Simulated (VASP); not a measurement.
## Ti4Hg3PbO12: geometry relaxation (part 1 of 5)

Ti4Hg3PbO12 (Im-3, 20 atoms in the cell), computed with Kohn-Sham DFT of a periodic cell, PBE with D3(BJ), VASP PAW PBE potentials, recommended, no spin polarisation (VASP 6.6.1).

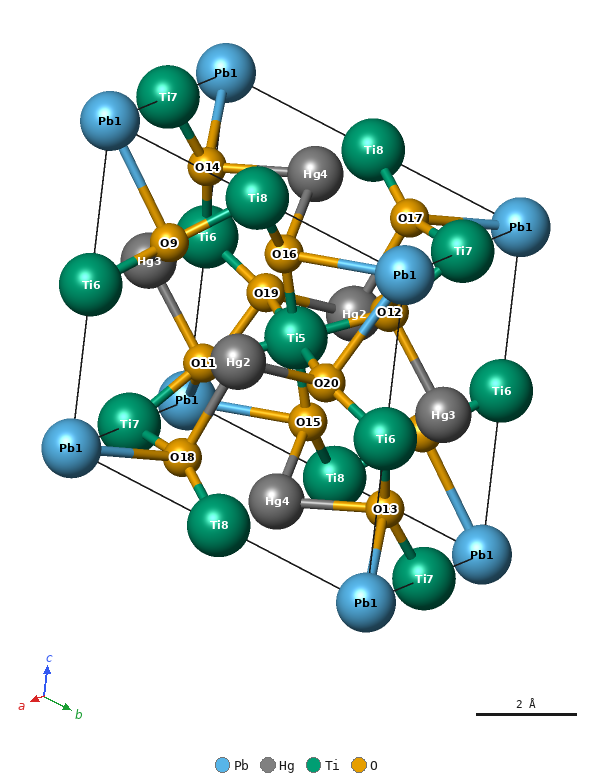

The input geometry (ball-and-stick view of the cell of the calculation, seen slightly off an axis; atoms are numbered from 1 in the order of the input). An atom can appear more than once, as a periodic image.

Results in brief

| quantity | value |
| --- | --- |
| outcome | converged |
| space group (tolerance 0.01 Å) | Im-3 (204) |
| electrons treated | 170 |
| free energy | −139.6855 eV |
| dispersion energy | −5.4964 eV |
| gap on the k-point mesh | 1.73 eV |
| pressure | 0.03 GPa |
| final volume | 233.52 Å³ |
| largest force (length of the vector) at the end | 0.001 eV/Å |
| final cell | a = 6.719 Å, b = 6.719 Å, c = 6.719 Å, α = 109.47°, β = 109.47°, γ = 109.47° |
| hardware | 4 threads of Intel Xeon (Granite Rapids), 360 GiB of memory available, shared host |
| wall time | 17 min (CPU time 68 min) |
| peak memory | 0.71 GiB |

Remarks

Spin–orbit coupling is left out, which matters for Hg and Pb.

INCAR
```
SYSTEM = Ti4Hg3PbO12
PREC = Accurate ; ENCUT = 600
EDIFF = 1E-6 ; ISMEAR = 0
SIGMA = 0.03 ; LREAL = .False.
LASPH = .True. ; NELM = 80
ALGO = Normal ; ISIF = 3
LWAVE = .False. ; LCHARG = .False.
GGA = PE ; IVDW = 12
IBRION = 2 ; NSW = 90
EDIFFG = -0.01 ; KPAR = 4
```

KPOINTS
```
Automatic mesh
0
Gamma
  6 6 6
  0 0 0
```

POSCAR
```
Ti4Hg3PbO12
1.0
   -3.8641500000      3.8641500000      3.8641500000
    3.8641500000     -3.8641500000      3.8641500000
    3.8641500000      3.8641500000     -3.8641500000
Pb Hg Ti O
1 3 4 12
Direct
    0.0000000000      0.0000000000      0.0000000000
    0.0000000000      0.5000000000      0.5000000000
    0.5000000000      0.0000000000      0.5000000000
    0.5000000000      0.5000000000      0.0000000000
    0.5000000000      0.5000000000      0.5000000000
    0.0000000000      0.0000000000      0.5000000000
    0.5000000000      0.0000000000      0.0000000000
    0.0000000000      0.5000000000      0.0000000000
    0.9245000000      0.2090000000      0.7155000000
    0.0755000000      0.7910000000      0.2845000000
    0.4935000000      0.2090000000      0.2845000000
    0.5065000000      0.7910000000      0.7155000000
    0.7155000000      0.9245000000      0.2090000000
    0.2845000000      0.0755000000      0.7910000000
    0.2845000000      0.4935000000      0.2090000000
    0.7155000000      0.5065000000      0.7910000000
    0.2090000000      0.7155000000      0.9245000000
    0.7910000000      0.2845000000      0.0755000000
    0.2090000000      0.2845000000      0.4935000000
    0.7910000000      0.7155000000      0.5065000000
```

Run as:
```bash
cat potpaw_PBE.64/Pb_d/POTCAR potpaw_PBE.64/Hg/POTCAR potpaw_PBE.64/Ti_sv/POTCAR potpaw_PBE.64/O/POTCAR > POTCAR
mpirun -np 4 vasp_std > vasp.out
```

OSZICAR
```
N       E                     dE             d eps       ncg     rms          rms(c)
DAV:   1     0.278119827598E+04    0.27812E+04   -0.89986E+04  3672   0.216E+03
DAV:   2     0.390346294180E+03   -0.23909E+04   -0.22849E+04  3758   0.638E+02
DAV:   3    -0.122897532490E+03   -0.51324E+03   -0.48364E+03  4456   0.263E+02
DAV:   4    -0.172984834409E+03   -0.50087E+02   -0.49542E+02  5384   0.897E+01
DAV:   5    -0.176035880840E+03   -0.30510E+01   -0.30438E+01  5840   0.194E+01    0.483E+01
DAV:   6    -0.135587992463E+03    0.40448E+02   -0.25086E+02  5546   0.838E+01    0.241E+01
DAV:   7    -0.135071517111E+03    0.51648E+00   -0.53439E+01  5040   0.350E+01    0.186E+01
DAV:   8    -0.134153251982E+03    0.91827E+00   -0.37915E+00  4928   0.114E+01    0.103E+01
DAV:   9    -0.134177124835E+03   -0.23873E-01   -0.19502E+00  5594   0.643E+00    0.336E+00
DAV:  10    -0.134111463311E+03    0.65662E-01   -0.89273E-01  5010   0.527E+00    0.105E+00
DAV:  11    -0.134096398569E+03    0.15065E-01   -0.11277E-01  5184   0.162E+00    0.447E-01
DAV:  12    -0.134096602624E+03   -0.20405E-03   -0.12889E-02  4770   0.597E-01    0.210E-01
DAV:  13    -0.134096657408E+03   -0.54784E-04   -0.10490E-03  4824   0.206E-01    0.178E-01
DAV:  14    -0.134096536304E+03    0.12110E-03   -0.24988E-03  5218   0.212E-01    0.545E-02
DAV:  15    -0.134096513201E+03    0.23103E-04   -0.17205E-04  4824   0.692E-02    0.155E-02
DAV:  16    -0.134096515314E+03   -0.21122E-05   -0.40788E-05  5460   0.282E-02    0.926E-03
DAV:  17    -0.134096514723E+03    0.59072E-06   -0.84149E-06  4240   0.163E-02
   1 F= -.13965764E+03 E0= -.13965764E+03  d E =-.139658E+03
       N       E                     dE             d eps       ncg     rms          rms(c)
DAV:   1    -0.134943525360E+03   -0.84701E+00   -0.23531E+01  4228   0.289E+01    0.686E+00
DAV:   2    -0.134331518049E+03    0.61201E+00   -0.22132E+00  4412   0.858E+00    0.294E+00
DAV:   3    -0.134231726948E+03    0.99791E-01   -0.52298E-01  4418   0.302E+00    0.179E+00
DAV:   4    -0.134233425125E+03   -0.16982E-02   -0.14120E-01  5770   0.157E+00    0.115E+00
DAV:   5    -0.134230638666E+03    0.27865E-02   -0.31729E-02  5178   0.876E-01    0.475E-01
DAV:   6    -0.134232331913E+03   -0.16932E-02   -0.13396E-02  5370   0.380E-01    0.225E-01
DAV:   7    -0.134232741761E+03   -0.40985E-03   -0.18398E-03  5210   0.164E-01    0.964E-02
DAV:   8    -0.134232785889E+03   -0.44129E-04   -0.22116E-04  5546   0.686E-02    0.388E-02
DAV:   9    -0.134232770658E+03    0.15231E-04   -0.11723E-04  4908   0.478E-02    0.106E-02
DAV:  10    -0.134232771538E+03   -0.87972E-06   -0.88839E-06  4162   0.145E-02
   2 F= -.13966235E+03 E0= -.13966235E+03  d E =-.471274E-02
       N       E                     dE             d eps       ncg     rms          rms(c)
DAV:   1    -0.134350237193E+03   -0.11747E+00   -0.52765E+00  4220   0.135E+01    0.319E+00
DAV:   2    -0.134210027682E+03    0.14021E+00   -0.48793E-01  4334   0.395E+00    0.135E+00
DAV:   3    -0.134187693695E+03    0.22334E-01   -0.12320E-01  4338   0.149E+00    0.747E-01
DAV:   4    -0.134188784209E+03   -0.10905E-02   -0.28538E-02  5456   0.623E-01    0.462E-01
DAV:   5    -0.134188324162E+03    0.46005E-03   -0.58487E-03  5154   0.376E-01    0.195E-01
DAV:   6    -0.134188717616E+03   -0.39345E-03   -0.22957E-03  5176   0.168E-01    0.110E-01
DAV:   7    -0.134188871890E+03   -0.15427E-03   -0.45113E-04  5362   0.817E-02    0.382E-02
DAV:   8    -0.134188894658E+03   -0.22768E-04   -0.65722E-05  5796   0.312E-02    0.162E-02
DAV:   9    -0.134188895022E+03   -0.36413E-06   -0.17657E-05  4922   0.211E-02    0.649E-03
DAV:  10    -0.134188894180E+03    0.84252E-06   -0.16781E-06  2542   0.715E-03
   3 F= -.13968033E+03 E0= -.13968033E+03  d E =-.226927E-01
       N       E                     dE             d eps       ncg     rms          rms(c)
DAV:   1    -0.134188889243E+03    0.57795E-05   -0.99181E-01  3768   0.333E+00    0.141E-01
DAV:   2    -0.134190594763E+03   -0.17055E-02   -0.19769E-02  4392   0.528E-01    0.923E-02
DAV:   3    -0.134190496354E+03    0.98410E-04   -0.50527E-04  5172   0.966E-02    0.592E-02
DAV:   4    -0.134190425253E+03    0.71101E-04   -0.22878E-04  4808   0.773E-02    0.333E-02
DAV:   5    -0.134190424889E+03    0.36398E-06   -0.94985E-05  4790   0.404E-02    0.113E-02
DAV:   6    -0.134190425981E+03   -0.10922E-05   -0.45821E-06  3704   0.110E-02    0.424E-03
DAV:   7    -0.134190426395E+03   -0.41392E-06   -0.62635E-07  2154   0.423E-03
   4 F= -.13968340E+03 E0= -.13968340E+03  d E =-.307281E-02
       N       E                     dE             d eps       ncg     rms          rms(c)
DAV:   1    -0.134186146967E+03    0.42790E-02   -0.23775E+00  3768   0.515E+00    0.220E-01
DAV:   2    -0.134190230596E+03   -0.40836E-02   -0.47442E-02  4392   0.816E-01    0.141E-01
DAV:   3    -0.134189993293E+03    0.23730E-03   -0.12058E-03  5138   0.149E-01    0.908E-02
DAV:   4    -0.134189825263E+03    0.16803E-03   -0.54917E-04  4800   0.119E-01    0.498E-02
DAV:   5    -0.134189825023E+03    0.23966E-06   -0.22068E-04  4682   0.618E-02    0.164E-02
DAV:   6    -0.134189827043E+03   -0.20198E-05   -0.10865E-05  4752   0.158E-02    0.711E-03
DAV:   7    -0.134189827877E+03   -0.83375E-06   -0.10052E-06  2216   0.537E-03
   5 F= -.13968519E+03 E0= -.13968519E+03  d E =-.485978E-02
       N       E                     dE             d eps       ncg     rms          rms(c)
DAV:   1    -0.134189394996E+03    0.43205E-03   -0.94103E-02  3798   0.104E+00    0.778E-02
DAV:   2    -0.134189582641E+03   -0.18765E-03   -0.20440E-03  4152   0.162E-01    0.527E-02
DAV:   3    -0.134189577677E+03    0.49647E-05   -0.83783E-05  4998   0.377E-02    0.295E-02
DAV:   4    -0.134189573660E+03    0.40166E-05   -0.20698E-05  5104   0.247E-02    0.135E-02
DAV:   5    -0.134189573479E+03    0.18163E-06   -0.94158E-06  4212   0.142E-02
   6 F= -.13968541E+03 E0= -.13968541E+03  d E =-.222265E-03
       N       E                     dE             d eps       ncg     rms          rms(c)
DAV:   1    -0.134188829734E+03    0.74393E-03   -0.14047E-01  3784   0.127E+00    0.988E-02
DAV:   2    -0.134189112211E+03   -0.28248E-03   -0.30602E-03  4154   0.196E-01    0.659E-02
DAV:   3    -0.134189105504E+03    0.67071E-05   -0.12667E-04  5238   0.471E-02    0.365E-02
DAV:   4    -0.134189100122E+03    0.53818E-05   -0.30507E-05  5000   0.298E-02    0.165E-02
DAV:   5    -0.134189099730E+03    0.39231E-06   -0.13864E-05  4582   0.174E-02    0.685E-03
DAV:   6    -0.134189099921E+03   -0.19107E-06   -0.52565E-07  2100   0.400E-03
   7 F= -.13968552E+03 E0= -.13968552E+03  d E =-.331063E-03
```

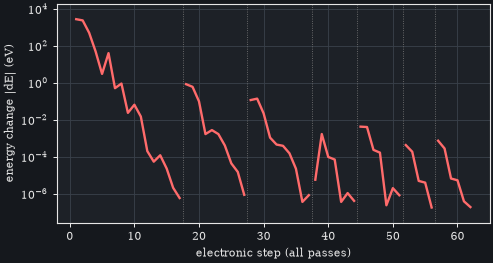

Convergence of the self-consistent field: energy change |dE| against the electronic step. Each stretch between dotted lines is the SCF of one geometry step of a relaxation. The 7 ionic steps take 5 to 17 electronic steps each. The density is held fixed in the first few steps, and dE rises again when its update begins.

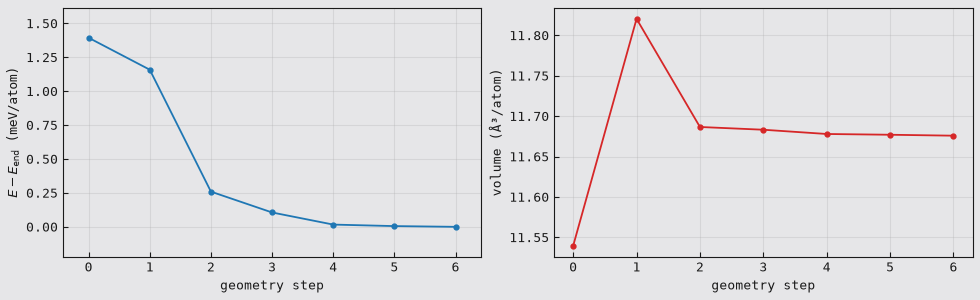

Progress of the relaxation, step by step (steps are counted from 0). The largest moves relative to the cell, 0.013 Å, are those of 12 atoms (O9, O10, O11, O12 and others). Ti and Hg and Pb stay in place. After 6 geometry steps the energy has fallen by 1.4 meV per atom. Largest force component: 0.093 eV/Å at the start, 0.00087 eV/Å at the end. (Atoms are counted from 1 in the order of the input.)

Parts of OUTCAR
```
SYSTEM = Ti4Hg3PbO12
   PREC = Accurate
   ENCUT = 600
   EDIFF = 1E-6
   ISMEAR = 0
   LREAL = .False.
   LASPH = .True.
   NELM = 80
   ISIF = 3
   GGA = PE
   IVDW = 12
   IBRION = 2
   NSW = 90
   EDIFFG = -0.01
 IVDW          = 12
 VDW_S6        =  1.00000000  s6, scaling of the dipole-dipole dispersion
 VDW_S8        =  0.78750002  s8, scaling of the dipole-quadrupole dispersion
 VDW_A1        =  0.42890000  a1, scaling of the critical radii
 VDW_A2        =  4.44070005  a2, offset of the critical radii
 VDW_RADIUS    = 50.20216178  two-body interaction cutoff (in Angstroms)
 VDW_CNRADIUS  = 21.16708996  CN, coordination number cutoff (in Angstroms)

 ion  position               nearest neighbor table
   1  0.000  0.000  0.000-  11 2.73  12 2.73  15 2.73  16 2.73  19 2.73  20 2.73   9 2.73  10 2.73
                            17 2.73  18 2.73  13 2.73  14 2.73   5 3.35   6 3.35   7 3.35   8 3.35
   2  0.000  0.500  0.500-  17 2.32  18 2.32  19 2.32  20 2.32   9 2.80  10 2.80  12 2.80  11 2.80
                             8 3.35   5 3.35   6 3.35   8 3.35   6 3.35   5 3.35   7 3.35   7 3.35
   3  0.500  0.000  0.500-   9 2.32  10 2.32  11 2.32  12 2.32  13 2.80  14 2.80  16 2.80  15 2.80
                             8 3.35   5 3.35   6 3.35   7 3.35   5 3.35   7 3.35   6 3.35   8 3.35
   4  0.500  0.500  0.000-  13 2.32  14 2.32  15 2.32  16 2.32  17 2.80  18 2.80  20 2.80  19 2.80
                             8 3.35   5 3.35   6 3.35   5 3.35   7 3.35   7 3.35   8 3.35   6 3.35
   5  0.500  0.500  0.500-  11 1.98  12 1.98  19 1.98  20 1.98  15 1.98  16 1.98   3 3.35   4 3.35
                             1 3.35   2 3.35   4 3.35   3 3.35   2 3.35   1 3.35
   6  0.000  0.000  0.500-   9 1.98  10 1.98  13 1.98  14 1.98  19 1.98  20 1.98   3 3.35   4 3.35
                             1 3.35   2 3.35   1 3.35   2 3.35   3 3.35   4 3.35
   7  0.500  0.000  0.000-  13 1.98  14 1.98  17 1.98  18 1.98  11 1.98  12 1.98   3 3.35   4 3.35
                             1 3.35   2 3.35   3 3.35   4 3.35   1 3.35   2 3.35
   8  0.000  0.500  0.000-   9 1.98  10 1.98  17 1.98  18 1.98  15 1.98  16 1.98   3 3.35   4 3.35
                             1 3.35   2 3.35   2 3.35   1 3.35   4 3.35   3 3.35
   9  0.925  0.209  0.715-   6 1.98   8 1.98   3 2.32   1 2.73   2 2.80
  10  0.075  0.791  0.285-   6 1.98   8 1.98   3 2.32   1 2.73   2 2.80
  11  0.493  0.209  0.285-   5 1.98   7 1.98   3 2.32   1 2.73   2 2.80
  12  0.507  0.791  0.715-   5 1.98   7 1.98   3 2.32   1 2.73   2 2.80
  13  0.715  0.925  0.209-   6 1.98   7 1.98   4 2.32   1 2.73   3 2.80
  14  0.285  0.075  0.791-   6 1.98   7 1.98   4 2.32   1 2.73   3 2.80
  15  0.285  0.493  0.209-   5 1.98   8 1.98   4 2.32   1 2.73   3 2.80
  16  0.715  0.507  0.791-   5 1.98   8 1.98   4 2.32   1 2.73   3 2.80
  17  0.209  0.715  0.925-   7 1.98   8 1.98   2 2.32   1 2.73   4 2.80
  18  0.791  0.285  0.075-   7 1.98   8 1.98   2 2.32   1 2.73   4 2.80
  19  0.209  0.285  0.493-   5 1.98   6 1.98   2 2.32   1 2.73   4 2.80
  20  0.791  0.715  0.507-   5 1.98   6 1.98   2 2.32   1 2.73   4 2.80

  LATTYP: Found a body centered cubic cell.
 ALAT       =     7.7283000000

  Lattice vectors:

 A1 = (  -3.8641500000,   3.8641500000,   3.8641500000)
 A2 = (   3.8641500000,  -3.8641500000,   3.8641500000)
 A3 = (   3.8641500000,   3.8641500000,  -3.8641500000)

Analysis of symmetry for initial positions (statically):
=====================================================================
 Subroutine PRICEL returns:
 Original cell was already a primitive cell.

 Routine SETGRP: Setting up the symmetry group for a
 body centered cubic supercell.

 Subroutine GETGRP returns: Found 24 space group operations
 (whereof 24 operations were pure point group operations)
 out of a pool of 48 trial point group operations.

The static configuration has the point symmetry T_h .

Analysis of symmetry for dynamics (positions and initial velocities):
=====================================================================
 Subroutine PRICEL returns:
 Original cell was already a primitive cell.

 Routine SETGRP: Setting up the symmetry group for a
 body centered cubic supercell.

 Subroutine GETGRP returns: Found 24 space group operations
 (whereof 24 operations were pure point group operations)
 out of a pool of 48 trial point group operations.

The dynamic configuration has the point symmetry T_h .

 Subroutine INISYM returns: Found 24 space group operations
 (whereof 24 operations are pure point group operations),
 and found     1 'primitive' translations

----------------------------------------------------------------------------------------

                                     Primitive cell

  volume of cell :     230.7926

  direct lattice vectors                    reciprocal lattice vectors
    -3.864150000  3.864150000  3.864150000     0.000000000  0.129394563  0.129394563
     3.864150000 -3.864150000  3.864150000     0.129394563  0.000000000  0.129394563
     3.864150000  3.864150000 -3.864150000     0.129394563  0.129394563  0.000000000

  length of vectors
     6.692904128  6.692904128  6.692904128     0.182991546  0.182991546  0.182991546

  position of ions in fractional coordinates (direct lattice)
     0.000000000  0.000000000  0.000000000
     0.000000000  0.500000000  0.500000000
     0.500000000  0.000000000  0.500000000
     0.500000000  0.500000000  0.000000000
     0.500000000  0.500000000  0.500000000
     0.000000000  0.000000000  0.500000000
     0.500000000  0.000000000  0.000000000
     0.000000000  0.500000000  0.000000000
     0.924500000  0.209000000  0.715500000
     0.075500000  0.791000000  0.284500000
     0.493500000  0.209000000  0.284500000
     0.506500000  0.791000000  0.715500000
     0.715500000  0.924500000  0.209000000
     0.284500000  0.075500000  0.791000000
     0.284500000  0.493500000  0.209000000
     0.715500000  0.506500000  0.791000000
     0.209000000  0.715500000  0.924500000
     0.791000000  0.284500000  0.075500000
     0.209000000  0.284500000  0.493500000
     0.791000000  0.715500000  0.506500000

  ion indices of the primitive-cell ions
   primitive index   ion index
                 1           1
                 2           2
                 3           3
                 4           4
                 5           5
                 6           6
                 7           7
                 8           8
                 9           9
                10          10
                11          11
                12          12
                13          13
                14          14
                15          15
                16          16
                17          17
                18          18
                19          19
                20          20

----------------------------------------------------------------------------------------

 KPOINTS: Automatic mesh

Automatic generation of k-mesh.
 Grid dimensions read from file:
 generate k-points for:    6    6    6

 Generating k-lattice:

  Cartesian coordinates                     Fractional coordinates (reciprocal lattice)
     0.000000000  0.021565760  0.021565760     0.166666667  0.000000000  0.000000000
     0.021565760  0.000000000  0.021565760     0.000000000  0.166666667  0.000000000
     0.021565760  0.021565760  0.000000000     0.000000000  0.000000000  0.166666667

  Length of vectors
     0.030498591  0.030498591  0.030498591

  Shift w.r.t. Gamma in fractional coordinates (k-lattice)
     0.000000000  0.000000000  0.000000000

 Subroutine IBZKPT returns following result:
 ===========================================

 Found     18 irreducible k-points:

 Following reciprocal coordinates:
            Coordinates               Weight
  0.000000  0.000000  0.000000      1.000000
  0.166667  0.000000  0.000000     12.000000
  0.333333  0.000000  0.000000     12.000000
  0.500000  0.000000  0.000000      6.000000
  0.166667  0.166667  0.000000     24.000000
  0.333333  0.166667 -0.000000     24.000000
  0.500000  0.000000 -0.333333     24.000000
  0.333333  0.333333  0.000000      8.000000
  0.166667  0.166667  0.166667      8.000000
  0.333333  0.166667  0.166667     12.000000
 -0.166667  0.166667  0.166667      6.000000
 -0.333333  0.333333  0.166667     12.000000
  0.166667 -0.166667  0.333333     12.000000
  0.500000  0.500000  0.166667     12.000000
 -0.333333  0.500000  0.166667     24.000000
 -0.333333  0.333333  0.333333      6.000000
  0.500000  0.500000  0.333333     12.000000
  0.500000  0.500000  0.500000      1.000000
```
